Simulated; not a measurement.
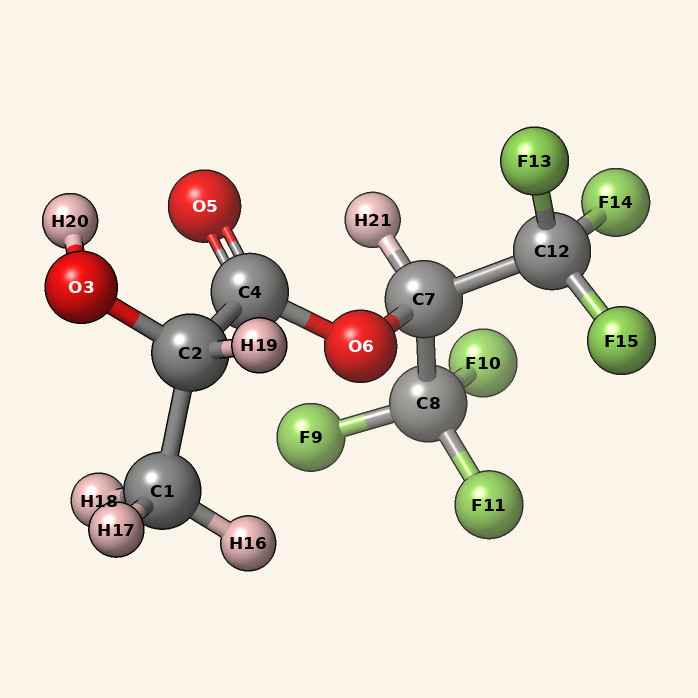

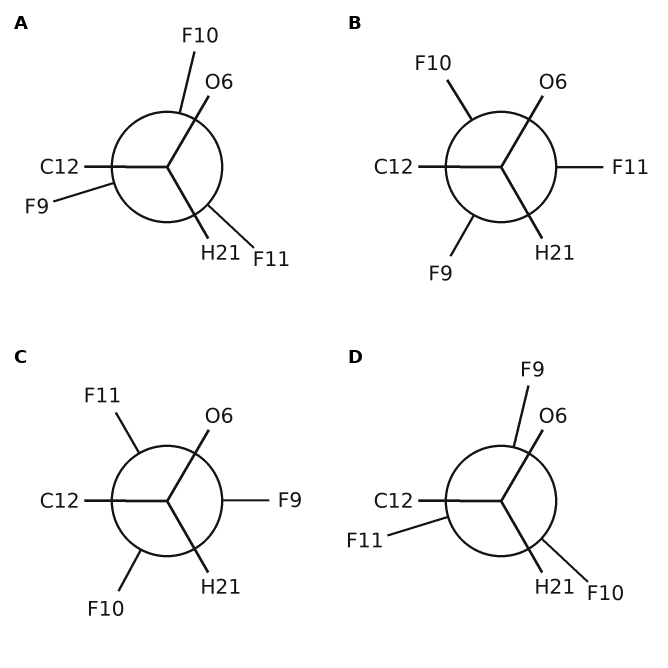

Atoms fade into the background with distance from the viewer. Bonds that would overlap in a projection are set slightly apart. The computed structure is the end point of a PBE0-D4/def2-TZVP optimisation. No frequency run is at hand to confirm it as a minimum.

### Which Newman projection shows the view along C7–C8, with C7 in front?

C. The torsion angle O6–C7–C8–F9 is 59°, synclinal (gauche).

Timing: the PBE0-D4/def2-TZVP relaxation behind this (21 atoms in its input) took 23 s on one NVIDIA H100 GPU, with 11 threads (processor not recorded). The program was a development build.
